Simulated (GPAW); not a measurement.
# Polarising CrCl3 monolayer with a field along the normal

The dipole of the cell at several fields, atoms fixed. What does the strongest field give, and what length does the slope stand for?

How it was computed: GPAW 26.7.0, plane waves (400 eV), PAW setups, PBE, 6×6 mesh, a dipole layer in the vacuum; geometry relaxed without an applied field with GPAW. The cell's area is 31.70 Å², and e/ε0 = 180.95 V Å.

The runs, one held back:

```tsv
field (V/Å)	dipole (e Å)
−0.2	−0.1424
−0.1	−0.0712
−0.05	−0.0356
0.05	0.0356
0.1	0.0712
0.2	0.1424
0.3	?
```

To predict: What is the dipole at 0.3 V/Å?

A: A line through the 6 points has the slope α = 0.712 e Å per V/Å and the intercept p₀ = −0.0000 e Å (r.m.s. residual 1.8e−17). At 0.3 V/Å it gives p = −0.0000 + 0.712 × 0.3 = 0.2136 e Å; the run gives 0.2137 e Å, so the response stays linear to 0.0 % of the induced part. Dividing by ε0 and the area: α/(ε0 A) = 0.712 × 180.95 / 31.70 = 4.06 Å, against 2.68 Å between the outer nuclei. For a gapped layer this length is t(1 − 1/ε), so it fixes ε only once a thickness t is chosen.

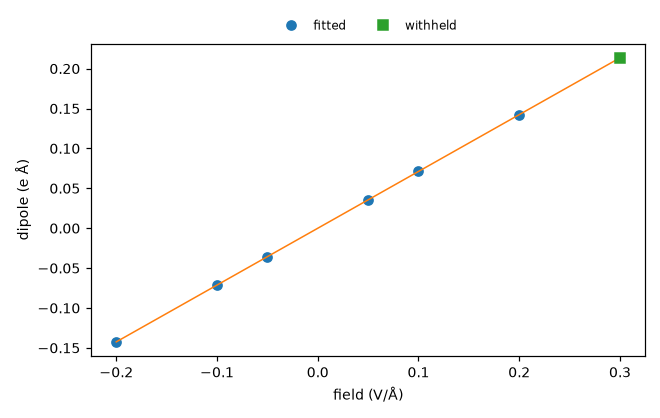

The line and the withheld run.

**Limits.** This is the electronic response alone; ions that move would add to it in polar layers. Spin-polarised runs started from parallel moments; another order may lie lower.

Measured cost of this study's runs, whether or not they are used above (GPAW, PBE, spin-polarised, CrCl3, 8 atoms, k-mesh 6×6), all on 1 thread of Arm Neoverse V2, shared host:

| run | cutoff | runs | wall time |
| --- | --- | --- | --- |
| relaxation | 600 eV | 1 | 36 min |
| whole script | 400 eV | 8 | 2.8 to 8.7 min each |

[Logs are printed without paths, hosts, clocks, repeated set-up lines and the standing remarks that a program may print on its own settings, such as how far it seeks lower states.]
